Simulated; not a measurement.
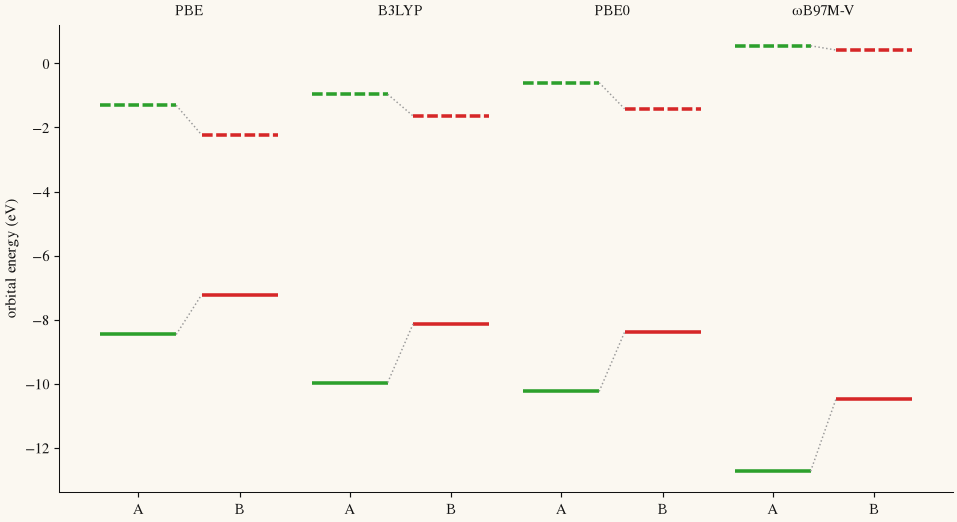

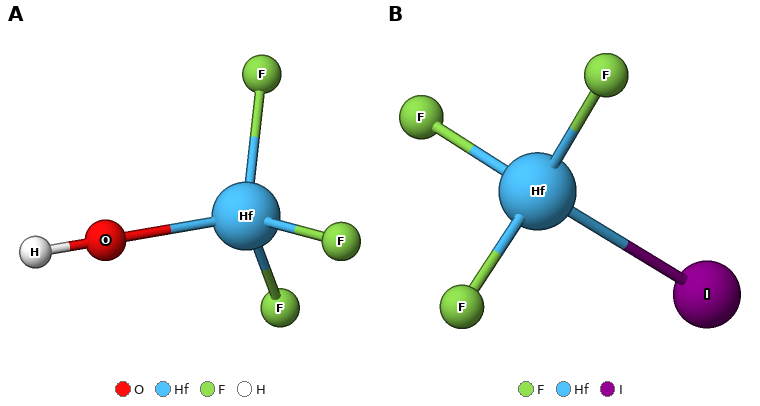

One change: A, HfHOF₃ (SMILES [OH][Hf]([F])([F])[F]), becomes B, HfIF₃ (SMILES [F][Hf]([F])([F])[I]). OH on Hf is replaced by I. HOMO (solid) and LUMO (dashed) computed in def2-TZVPP at PBE0-D4/def2-TZVP geometries, both minima by their frequencies, gas phase. Empty levels above zero depend strongly on the basis.

**What does the change do to HOMO and LUMO?**

PBE: the HOMO rises by 1.24 eV, the LUMO falls by 0.92 eV, and the separation goes from 7.16 to 5.00 eV. B3LYP: the HOMO rises by 1.83 eV, the LUMO falls by 0.68 eV, and the separation goes from 9.00 to 6.50 eV. PBE0: the HOMO rises by 1.85 eV, the LUMO falls by 0.82 eV, and the separation goes from 9.64 to 6.98 eV. ωB97M-V: the HOMO rises by 2.26 eV, the LUMO falls by 0.13 eV, and the separation goes from 13.28 to 10.89 eV.

**Do the functionals agree on the effect?**

They agree on the direction for both levels; the HOMO shift lies between 1.24 and 2.26 eV and the LUMO shift between −0.92 and −0.13 eV, while the separations themselves differ by up to 6.1 eV between functionals.

Caveats: core potentials past krypton; spin-orbit coupling is left out, and with I and Hf it can shift these values.
